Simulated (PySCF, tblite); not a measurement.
# MnOF₄ radical: changes of charge

Wanted: changes of charge for MnOF₄ radical (`[O]=[Mn]([F])([F])([F])[F]`).

Programs: tblite 0.8.0 and PySCF 2.14.0, with routines of our own; each step states its level. All values are computed. Atoms count from 0.

## (1) The system as given

6 atoms, charge 0, multiplicity 2; geometry from: start built from the parent or by distance geometry.

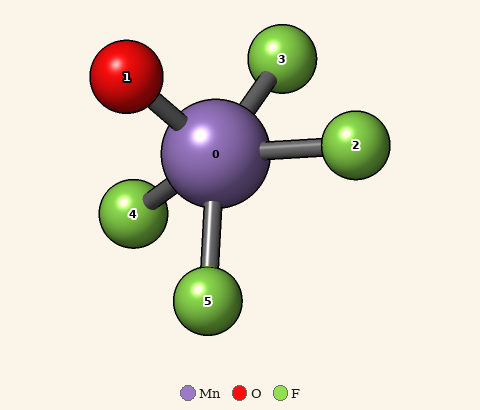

The starting geometry (manganese light purple, oxygen red, fluorine green); sticks join atoms by distance alone.

## (2) Geometry optimisation with GFN2-xTB

The job: settings as JSON, then the geometry in Å.

```
{"job": {"kind": "relax", "xc": "GFN2-xTB", "basis": "xTB"}, "charge": 0, "multiplicity": 2}
Mn     0.016600    -0.006400     0.080700
O     -0.008400     0.002400     1.522200
F      1.608500     0.004300    -0.408800
F     -0.014400     1.608700    -0.420800
F     -1.595300    -0.012400    -0.395000
F     -0.000800    -1.592700    -0.421500
```

On the command line:

```console
$ OMP_NUM_THREADS=1 python redox_run.py task.json out
```

The driver reads the jobs from task.json and runs them one after another.

Standard output:

```text
step      E/eV     max force
  0    -708.12304    1.354
  1    -708.13336    1.023
  2    -708.14168    0.193
  3    -708.14317    0.118
  4    -708.14456    0.164
  5    -708.14512    0.097
  6    -708.14526    0.033
  7    -708.14531    0.027
  8    -708.14533    0.018
  9    -708.14534    0.009
```

Step by step:

```
step  energy from step 0 (eV)  largest force (eV/Å)
   0                   0.0000                1.3536
   1                  -0.0103                1.0226
   2                  -0.0186                0.1933
   3                  -0.0201                0.1182
   4                  -0.0215                0.1640
   5                  -0.0221                0.0969
   6                  -0.0222                0.0327
   7                  -0.0223                0.0272
   8                  -0.0223                0.0181
   9                  -0.0223                0.0093
```

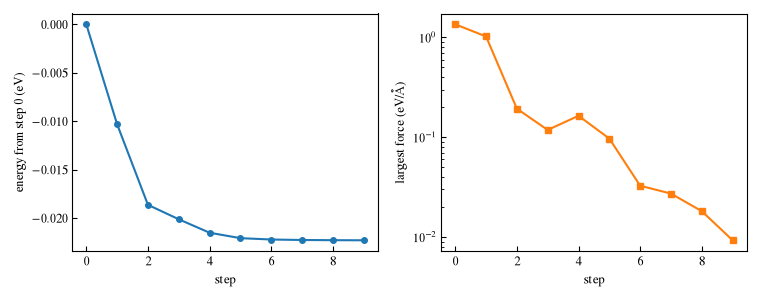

Energy and force, step by step.

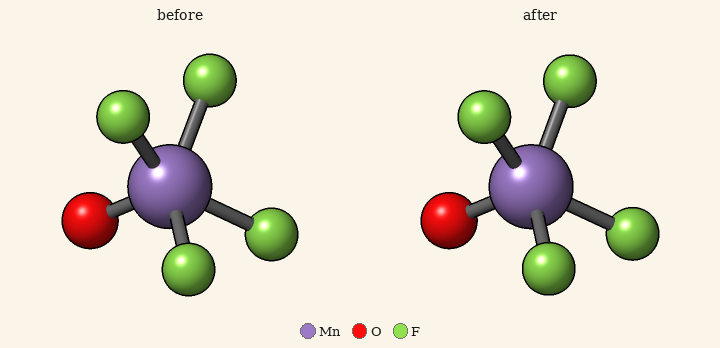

Before and after, at one scale.

Close pairs (by a distance rule), those that changed most:

```csv
bond,before (Å),after (Å),change (Å)
Mn0–F3,1.691,1.666,-0.025
Mn0–O1,1.442,1.459,+0.017
Mn0–F4,1.681,1.667,-0.013
Mn0–F5,1.664,1.666,+0.002
Mn0–F2,1.665,1.667,+0.002
```

The next job starts from the end point, and lists it.

## (3) Vibrational analysis with GFN2-xTB

The job: settings as JSON, then the geometry in Å.

```
{"job": {"kind": "ir", "xc": "GFN2-xTB", "basis": "xTB"}, "charge": 0, "multiplicity": 2}
Mn     0.001092     0.000474     0.079360
O      0.002621     0.001403     1.538456
F      1.594948     0.007801    -0.409597
F     -0.006418     1.589352    -0.422609
F     -1.594586    -0.007183    -0.404568
F      0.008578    -1.587856    -0.424191
```

Standard output:

```text
mode    cm-1     km/mol
  1      52.4      0.00
  2     281.3      0.83
  3     286.6      0.64
  4     316.4     64.57
  5     383.5     43.86
  6     385.1     43.93
  7     387.6      0.58
  8     497.7      0.00
  9     586.2     23.22
 10     646.9    263.37
 11     647.8    261.47
 12    1134.9     80.62
ZPE 33.534  H(298)-E 53.346  G(298)-E -45.466 kJ/mol  S 331.42 J/(mol K)
```

The strongest bands and the atoms that carry them (share of the mass-weighted mode):

```csv
cm⁻¹,km/mol,atoms
281,0.8,"O1 46 %, F3 14 %, F5 14 %, F4 12 %"
316,64.6,"Mn0 33 %, F2 14 %, F4 14 %, F3 14 %"
384,43.9,"F4 27 %, Mn0 20 %, F2 19 %, O1 16 %"
385,43.9,"F3 26 %, Mn0 20 %, F5 19 %, O1 17 %"
586,23.2,"F3 23 %, F5 23 %, F4 23 %, F2 22 %"
647,263.4,"Mn0 41 %, F2 29 %, F4 29 %"
648,261.5,"Mn0 41 %, F3 29 %, F5 29 %"
1135,80.6,"O1 75 %, Mn0 24 %"
```

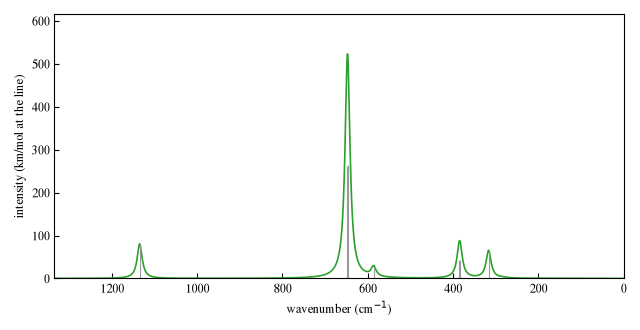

The infrared spectrum from these modes, unscaled. Lines are broadened to a width of 14 cm⁻¹ (Lorentzian).

## (4) Relaxing the molecule at BP86-D3(BJ)/ma-def2-SVP

Settings changed since step 3:

```diff
@@ -1,2 +1,2 @@
-{"job": {"kind": "ir", "xc": "GFN2-xTB", "basis": "xTB"}, "charge": 0, "multiplicity": 2}
+{"job": {"xc": "BP86", "basis": "ma-def2-SVP", "d3": "d3bj", "grid": 1, "kind": "geom"}, "charge": 0, "multiplicity": 2}
 Mn     0.001092     0.000474     0.079360
```

Standard output:

```text
step   0  E = -1625.31063779  max force = 0.102131
step   1  E = -1625.33104795  max force = 0.014444
step   2  E = -1625.33322516  max force = 0.004614
step   3  E = -1625.33336482  max force = 0.000543
step   4  E = -1625.33336432  max force = 0.000052
optimisation converged
```

Wall time 3.6 min (1 thread of Arm Neoverse N1, shared host).

Step by step:

| step | energy from step 0 (eV) | largest force component (eV/Å) |
| --- | --- | --- |
| 0 | 0.0000 | 5.2518 |
| 1 | -0.5554 | 0.7427 |
| 2 | -0.6146 | 0.2373 |
| 3 | -0.6184 | 0.0279 |
| 4 | -0.6184 | 0.0027 |

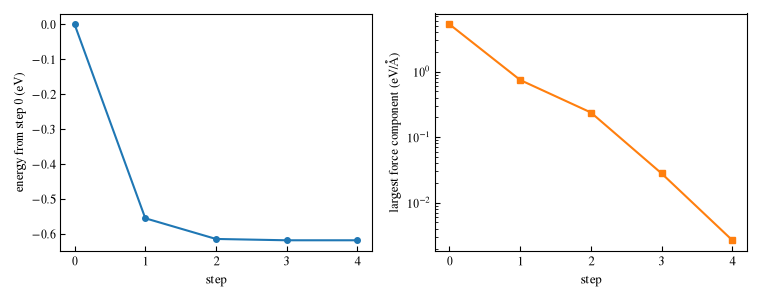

Energy and force, step by step.

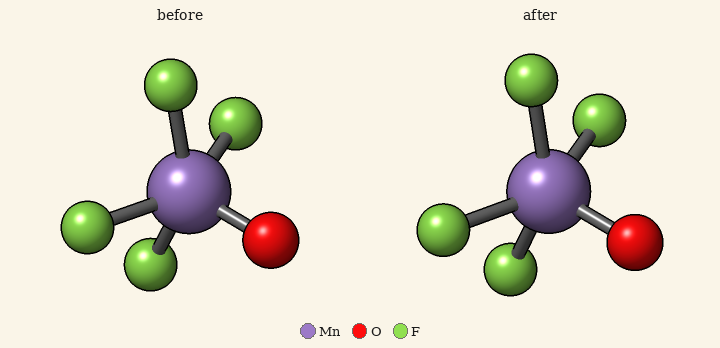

Before and after, at one scale.

Distances of close pairs at the start and the end, largest changes first:

| bond | before (Å) | after (Å) | change (Å) |
| --- | --- | --- | --- |
| Mn0–F5 | 1.666 | 1.748 | +0.082 |
| Mn0–F3 | 1.666 | 1.748 | +0.082 |
| Mn0–F2 | 1.667 | 1.749 | +0.081 |
| Mn0–F4 | 1.667 | 1.749 | +0.081 |
| Mn0–O1 | 1.459 | 1.534 | +0.075 |

The end geometry stands in the next job.

```
                         at the end point                value
  point group (found at 0.08 Å tolerance)                  C4v
rotational constants (GHz, main isotopes)  3.126, 3.119, 2.362
                        dipole moment (D)                 1.50
                                     ⟨S²⟩                0.766
```

## (5) Single point (MnOF₄ radical): B3LYP-D3(BJ)/ma-def2-SVP

Geometry: BP86-D3(BJ)/ma-def2-SVP.

The job: settings as JSON, then the geometry in Å.

```
{"job": {"kind": "sp", "xc": "B3LYP", "basis": "ma-def2-SVP", "d3": "d3bj", "grid": 2}, "charge": 0, "multiplicity": 2}
Mn     0.001172     0.000716     0.064262
O      0.004389     0.000626     1.598476
F      1.679559     0.011865    -0.426344
F     -0.011015     1.677282    -0.430563
F     -1.679336    -0.010358    -0.419023
F      0.011226    -1.675792    -0.430829
```

Standard output:

```text
coarse grid: 33832 points
cycle   1  E = -1617.6128189431  dE =  6.240e+00  |g| = 3.329e+00  |ddm| = 5.431e+00
cycle   2  E = -1592.2665896903  dE =  2.535e+01  |g| = 7.349e+00  |ddm| = 1.268e+02
cycle   3  E = -1612.0603984130  dE = -1.979e+01  |g| = 5.040e+00  |ddm| = 1.165e+02
cycle   4  E = -1615.9585515957  dE = -3.898e+00  |g| = 4.831e+00  |ddm| = 6.417e+00
cycle   5  E = -1617.9923532849  dE = -2.034e+00  |g| = 3.973e+00  |ddm| = 4.064e+00
cycle   6  E = -1619.7250293527  dE = -1.733e+00  |g| = 3.929e+00  |ddm| = 2.850e+00
cycle   7  E = -1617.1012896330  dE =  2.624e+00  |g| = 4.646e+00  |ddm| = 2.628e+00
cycle   8  E = -1625.0086347230  dE = -7.907e+00  |g| = 4.574e-01  |ddm| = 2.459e+00
cycle   9  E = -1624.9566330157  dE =  5.200e-02  |g| = 6.527e-01  |ddm| = 6.474e-01
cycle  10  E = -1625.0330552536  dE = -7.642e-02  |g| = 3.732e-01  |ddm| = 7.116e-01
cycle  11  E = -1625.0788781827  dE = -4.582e-02  |g| = 1.239e-01  |ddm| = 3.973e-01
cycle  12  E = -1625.0825513793  dE = -3.673e-03  |g| = 6.706e-02  |ddm| = 1.521e-01
cycle  13  E = -1625.0842841378  dE = -1.733e-03  |g| = 2.080e-02  |ddm| = 7.538e-02
cycle  14  E = -1625.0847241088  dE = -4.400e-04  |g| = 1.273e-02  |ddm| = 4.364e-02
cycle  15  E = -1625.0849357157  dE = -2.116e-04  |g| = 1.131e-02  |ddm| = 3.217e-02
cycle  16  E = -1625.0851090140  dE = -1.733e-04  |g| = 5.998e-03  |ddm| = 2.609e-02
cycle  17  E = -1625.0852902969  dE = -1.813e-04  |g| = 6.041e-03  |ddm| = 4.002e-02
cycle  18  E = -1625.0854085520  dE = -1.183e-04  |g| = 5.172e-03  |ddm| = 3.453e-02
cycle  19  E = -1625.0854832948  dE = -7.474e-05  |g| = 4.000e-03  |ddm| = 3.158e-02
cycle  20  E = -1625.0855092008  dE = -2.591e-05  |g| = 4.475e-03  |ddm| = 1.900e-02
cycle  21  E = -1625.0855187985  dE = -9.598e-06  |g| = 2.351e-03  |ddm| = 1.177e-02
final grid: 70880 points
cycle  22  E = -1625.0860256298  dE =  5.361e-05  |g| = 1.408e-02  |ddm| = 1.470e-02
cycle  23  E = -1625.0830293573  dE =  2.996e-03  |g| = 1.027e-01  |ddm| = 9.742e-02
cycle  24  E = -1625.0860792349  dE = -3.050e-03  |g| = 4.615e-03  |ddm| = 8.413e-02
cycle  25  E = -1625.0860874988  dE = -8.264e-06  |g| = 1.200e-03  |ddm| = 3.866e-03
cycle  26  E = -1625.0860882778  dE = -7.790e-07  |g| = 9.286e-04  |ddm| = 1.184e-03
cycle  27  E = -1625.0860902263  dE = -1.949e-06  |g| = 6.810e-04  |ddm| = 4.022e-03
cycle  28  E = -1625.0860916356  dE = -1.409e-06  |g| = 4.601e-04  |ddm| = 4.284e-03
cycle  29  E = -1625.0860919625  dE = -3.269e-07  |g| = 2.247e-04  |ddm| = 1.695e-03
cycle  30  E = -1625.0860921128  dE = -1.503e-07  |g| = 1.192e-04  |ddm| = 1.225e-03
cycle  31  E = -1625.0860922003  dE = -8.754e-08  |g| = 6.351e-05  |ddm| = 1.093e-03
cycle  32  E = -1625.0860922272  dE = -2.687e-08  |g| = 5.903e-05  |ddm| = 7.957e-04
cycle  33  E = -1625.0860922338  dE = -6.594e-09  |g| = 1.144e-05  |ddm| = 4.469e-04
converged SCF energy = -1625.0860922338
```

Run time: 3.8 min. Hardware: 1 thread of Arm Neoverse N1, shared host.

## (6) Single point (MnOF4−): B3LYP-D3(BJ)/ma-def2-SVP

Geometry: BP86-D3(BJ)/ma-def2-SVP, that of another charge or spin state.

The job: settings as JSON, then the geometry in Å.

```
{"job": {"kind": "sp", "xc": "B3LYP", "basis": "ma-def2-SVP", "d3": "d3bj", "grid": 2}, "charge": -1, "multiplicity": 1}
Mn     0.001172     0.000716     0.064262
O      0.004389     0.000626     1.598476
F      1.679559     0.011865    -0.426344
F     -0.011015     1.677282    -0.430563
F     -1.679336    -0.010358    -0.419023
F      0.011226    -1.675792    -0.430829
```

Standard output:

```text
coarse grid: 33832 points
cycle   1  E = -1617.6522379713  dE =  6.200e+00  |g| = 4.708e+00  |ddm| = 8.008e+00
cycle   2  E = -1592.6033546424  dE =  2.505e+01  |g| = 1.033e+01  |ddm| = 1.797e+02
cycle   3  E = -1612.9557107922  dE = -2.035e+01  |g| = 7.122e+00  |ddm| = 1.655e+02
cycle   4  E = -1616.5685622993  dE = -3.613e+00  |g| = 6.126e+00  |ddm| = 1.203e+01
cycle   5  E = -1617.9289811935  dE = -1.360e+00  |g| = 6.244e+00  |ddm| = 4.393e+00
cycle   6  E = -1620.7174168269  dE = -2.788e+00  |g| = 5.097e+00  |ddm| = 2.955e+00
cycle   7  E = -1621.1718934241  dE = -4.545e-01  |g| = 4.901e+00  |ddm| = 3.647e+00
cycle   8  E = -1624.0888810352  dE = -2.917e+00  |g| = 2.893e+00  |ddm| = 2.974e+00
cycle   9  E = -1621.7500487693  dE =  2.339e+00  |g| = 4.648e+00  |ddm| = 1.196e+00
cycle  10  E = -1621.2085853433  dE =  5.415e-01  |g| = 3.666e+00  |ddm| = 1.449e+01
cycle  11  E = -1622.2449060871  dE = -1.036e+00  |g| = 4.670e+00  |ddm| = 1.523e+01
cycle  12  E = -1624.6045892273  dE = -2.360e+00  |g| = 2.190e+00  |ddm| = 2.381e+00
cycle  13  E = -1624.7011355798  dE = -9.655e-02  |g| = 2.040e+00  |ddm| = 5.011e-01
cycle  14  E = -1624.8275304056  dE = -1.264e-01  |g| = 1.793e+00  |ddm| = 2.307e-01
cycle  15  E = -1625.1857915506  dE = -3.583e-01  |g| = 7.810e-01  |ddm| = 8.236e-01
cycle  16  E = -1625.2754027828  dE = -8.961e-02  |g| = 1.288e-01  |ddm| = 9.355e-01
cycle  17  E = -1625.2768763564  dE = -1.474e-03  |g| = 8.096e-02  |ddm| = 1.301e-01
cycle  18  E = -1625.2777928661  dE = -9.165e-04  |g| = 3.402e-02  |ddm| = 5.361e-02
cycle  19  E = -1625.2779752012  dE = -1.823e-04  |g| = 6.478e-03  |ddm| = 2.728e-02
cycle  20  E = -1625.2779824935  dE = -7.292e-06  |g| = 6.194e-04  |ddm| = 4.847e-03
final grid: 70880 points
cycle  21  E = -1625.2785676898  dE =  1.661e-07  |g| = 1.821e-03  |ddm| = 3.024e-03
cycle  22  E = -1625.2785525483  dE =  1.514e-05  |g| = 1.013e-02  |ddm| = 1.201e-02
cycle  23  E = -1625.2785680224  dE = -1.547e-05  |g| = 1.198e-03  |ddm| = 9.530e-03
cycle  24  E = -1625.2785682961  dE = -2.738e-07  |g| = 2.641e-04  |ddm| = 1.014e-03
cycle  25  E = -1625.2785683171  dE = -2.100e-08  |g| = 1.304e-04  |ddm| = 3.432e-04
cycle  26  E = -1625.2785683337  dE = -1.651e-08  |g| = 1.024e-04  |ddm| = 4.473e-04
cycle  27  E = -1625.2785683506  dE = -1.699e-08  |g| = 4.158e-05  |ddm| = 7.696e-04
cycle  28  E = -1625.2785683525  dE = -1.864e-09  |g| = 2.697e-05  |ddm| = 2.740e-04
converged SCF energy = -1625.2785683525
```

It took 13 s on 1 thread of Arm Neoverse N1, shared host.

## (7) Relaxing the molecule with GFN2-xTB

This step treats MnOF4−.

The job: settings as JSON, then the geometry in Å.

```
{"job": {"kind": "relax", "xc": "GFN2-xTB", "basis": "xTB"}, "charge": -1, "multiplicity": 1}
Mn     0.017400    -0.005400     0.059000
O     -0.006300     0.009300     1.575500
F      1.697000     0.004300    -0.423200
F     -0.013500     1.691900    -0.451200
F     -1.682600    -0.014200    -0.407700
F      0.000200    -1.677500    -0.439600
```

Standard output:

```text
step      E/eV     max force
  0    -717.20023    3.359
  1    -717.27792    1.775
  2    -717.30036    0.479
  3    -717.30818    0.439
  4    -717.33489    0.304
  5    -717.33614    0.146
  6    -717.33657    0.041
  7    -717.33661    0.034
  8    -717.33668    0.012
  9    -717.33668    0.009
 10    -717.34240    0.333
 11    -717.34667    0.246
 12    -717.35152    0.142
 13    -717.35183    0.049
 14    -717.35198    0.069
 15    -717.35228    0.080
 16    -717.35238    0.038
 17    -717.35241    0.015
 18    -717.35242    0.015
 19    -717.35245    0.033
 20    -717.35248    0.039
 21    -717.35253    0.028
 22    -717.35258    0.028
 23    -717.35266    0.029
 24    -717.35278    0.062
 25    -717.35292    0.072
 26    -717.35300    0.043
 27    -717.35303    0.012
 28    -717.35303    0.005
```

Step by step:

```csv
step,energy from step 0 (eV),largest force (eV/Å)
0,0.0000,3.3595
1,-0.0777,1.7754
2,-0.1001,0.4789
3,-0.1079,0.4387
4,-0.1347,0.3042
5,-0.1359,0.1462
6,-0.1363,0.0409
7,-0.1364,0.0336
8,-0.1364,0.0122
9,-0.1364,0.0092
10,-0.1422,0.3330
11,-0.1464,0.2461
12,-0.1513,0.1421
13,-0.1516,0.0490
14,-0.1517,0.0691
15,-0.1520,0.0800
16,-0.1522,0.0381
17,-0.1522,0.0154
18,-0.1522,0.0151
19,-0.1522,0.0331
20,-0.1522,0.0390
21,-0.1523,0.0280
22,-0.1523,0.0276
23,-0.1524,0.0290
24,-0.1526,0.0621
25,-0.1527,0.0722
26,-0.1528,0.0435
27,-0.1528,0.0117
28,-0.1528,0.0052
```

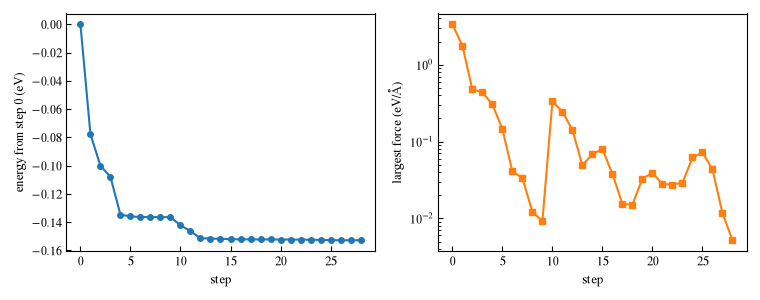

Energy and force, step by step.

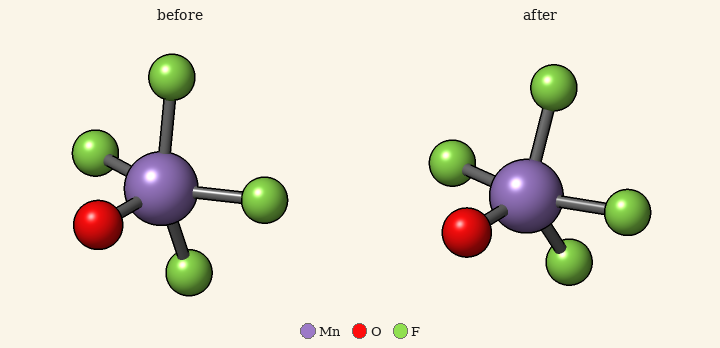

Before and after, at one scale.

Close pairs (by a distance rule), those that changed most:

| bond | before (Å) | after (Å) | change (Å) |
| --- | --- | --- | --- |
| Mn0–O1 | 1.517 | 1.467 | -0.049 |
| Mn0–F3 | 1.773 | 1.732 | -0.040 |
| Mn0–F2 | 1.747 | 1.787 | +0.039 |
| Mn0–F4 | 1.763 | 1.787 | +0.024 |
| Mn0–F5 | 1.745 | 1.733 | -0.012 |

The next job starts from the end point, and lists it.

## (8) Vibrational analysis with GFN2-xTB

The job: settings as JSON, then the geometry in Å.

```
{"job": {"kind": "ir", "xc": "GFN2-xTB", "basis": "xTB"}, "charge": -1, "multiplicity": 1}
Mn     0.002309     0.002666     0.141044
O      0.005278     0.003768     1.608408
F      1.756472     0.011547    -0.197777
F     -0.006478     1.499356    -0.730741
F     -1.753190    -0.005193    -0.191231
F      0.007873    -1.503464    -0.716588
```

Standard output:

```text
mode    cm-1     km/mol
  1      72.4      0.82
  2     151.6     16.94
  3     269.3     45.90
  4     277.9      0.39
  5     290.2      0.01
  6     317.5     13.88
  7     361.9      0.48
  8     420.7      1.67
  9     520.0     47.91
 10     538.9    267.95
 11     554.5    217.96
 12    1099.0    110.02
ZPE 29.152  H(298)-E 50.688  G(298)-E -51.934 kJ/mol  S 344.20 J/(mol K)
```

The strongest bands and the atoms that carry them (share of the mass-weighted mode):

```csv
cm⁻¹,km/mol,atoms
152,16.9,"O1 45 %, F2 15 %, F4 15 %, F5 12 %"
269,45.9,"Mn0 27 %, F2 17 %, F4 17 %, F3 16 %"
318,13.9,"F2 20 %, F4 20 %, Mn0 18 %, O1 16 %"
421,1.7,"F4 37 %, F2 37 %, F3 13 %, F5 12 %"
520,47.9,"F3 31 %, F5 30 %, F4 12 %, F2 12 %"
539,267.9,"Mn0 53 %, F2 21 %, F4 21 %"
554,218.0,"Mn0 42 %, F5 28 %, F3 27 %"
1099,110.0,"O1 75 %, Mn0 25 %"
```

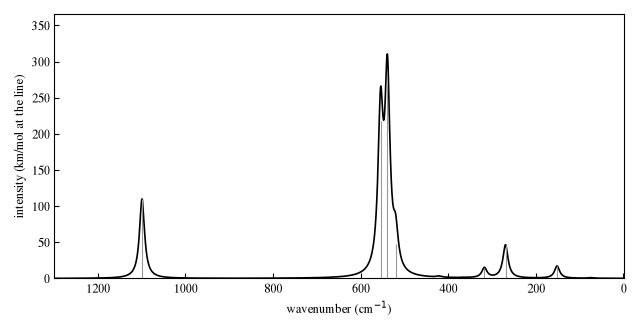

The infrared spectrum from these modes, unscaled. Lines are broadened to a width of 14 cm⁻¹ (Lorentzian).

## (9) Optimising the geometry at BP86-D3(BJ)/ma-def2-SVP

This step treats MnOF₄−.

Settings changed since step 8:

```diff
@@ -1,2 +1,2 @@
-{"job": {"kind": "ir", "xc": "GFN2-xTB", "basis": "xTB"}, "charge": -1, "multiplicity": 1}
+{"job": {"xc": "BP86", "basis": "ma-def2-SVP", "d3": "d3bj", "grid": 1, "kind": "geom"}, "charge": -1, "multiplicity": 1}
 Mn     0.002309     0.002666     0.141044
```

Standard output:

```text
step   0  E = -1625.48046000  max force = 0.096988
step   1  E = -1625.49332191  max force = 0.012744
step   2  E = -1625.49438062  max force = 0.004617
step   3  E = -1625.49453048  max force = 0.001529
step   4  E = -1625.49456411  max force = 0.001888
step   5  E = -1625.49458634  max force = 0.000706
step   6  E = -1625.49459092  max force = 0.000162
optimisation converged
```

Run time: 1.8 min. Hardware: 1 thread of Arm Neoverse N1, shared host.

The steps of the relaxation:

| step | energy from step 0 (eV) | largest force component (eV/Å) |
| --- | --- | --- |
| 0 | 0.0000 | 4.9873 |
| 1 | -0.3500 | 0.6553 |
| 2 | -0.3788 | 0.2374 |
| 3 | -0.3829 | 0.0786 |
| 4 | -0.3838 | 0.0971 |
| 5 | -0.3844 | 0.0363 |
| 6 | -0.3845 | 0.0083 |

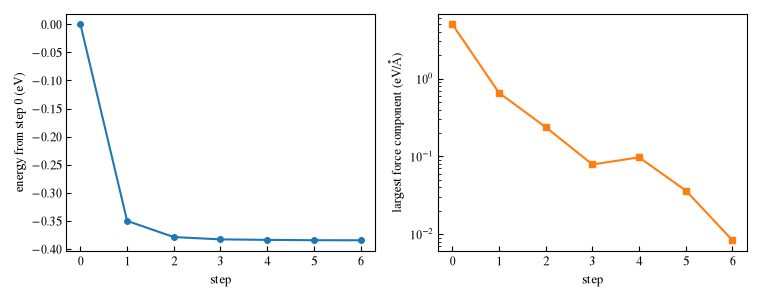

Energy and force, step by step.

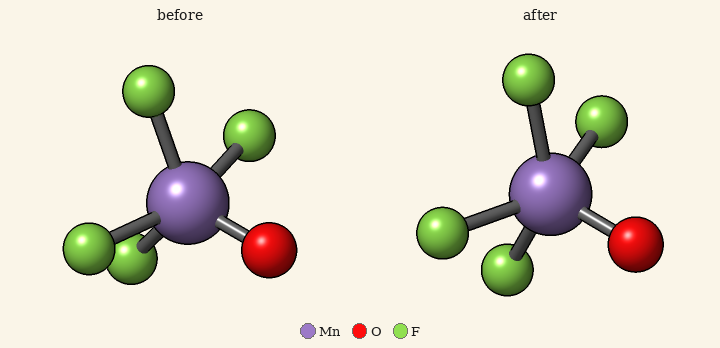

The geometry before (left) and after (right).

Close pairs (by a distance rule), those that changed most:

| bond | before (Å) | after (Å) | change (Å) |
| --- | --- | --- | --- |
| Mn0–F3 | 1.732 | 1.807 | +0.075 |
| Mn0–F5 | 1.733 | 1.806 | +0.073 |
| Mn0–O1 | 1.467 | 1.539 | +0.071 |
| Mn0–F2 | 1.787 | 1.815 | +0.028 |
| Mn0–F4 | 1.787 | 1.815 | +0.028 |

The next job starts from the end point, and lists it.

```csv
at the end point,value
point group (found at 0.08 Å tolerance),C2v
"rotational constants (GHz, main isotopes)","2.975, 2.901, 2.237"
```

(Continued in part 2 of 3.)
